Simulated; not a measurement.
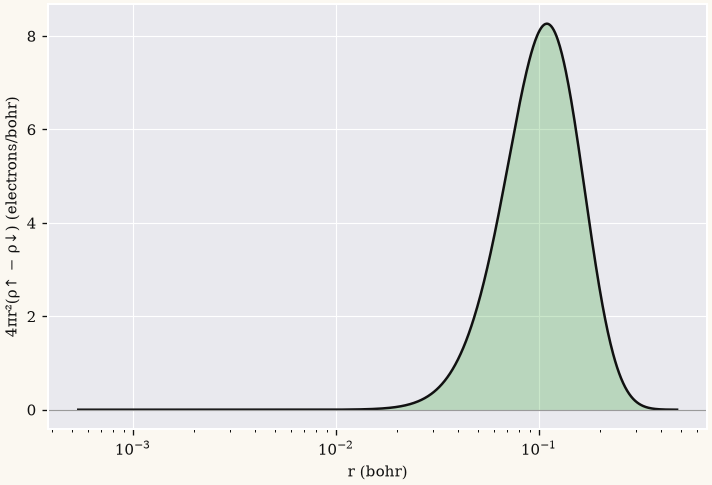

The neptunium ion Np⁶⁶⁺ in the configuration [Ar] 3d9 (high spin). Computed with the in-house radial solver: scalar-relativistic Kohn-Sham, LDA (Slater exchange, Perdew-Wang correlation), spin-polarised, spherical densities, point nucleus.

The plot shows the radial spin density.

**Describe it and give its main numbers.**

The curve integrates to 1 unpaired electron, held by 3d (+1). Its largest value, 8.26 electrons/bohr, lies near r = 0.11 bohr. Regions of the opposite sign are negligible.

The run behind this took 0.16 s (wall time) on one thread (processor not recorded).
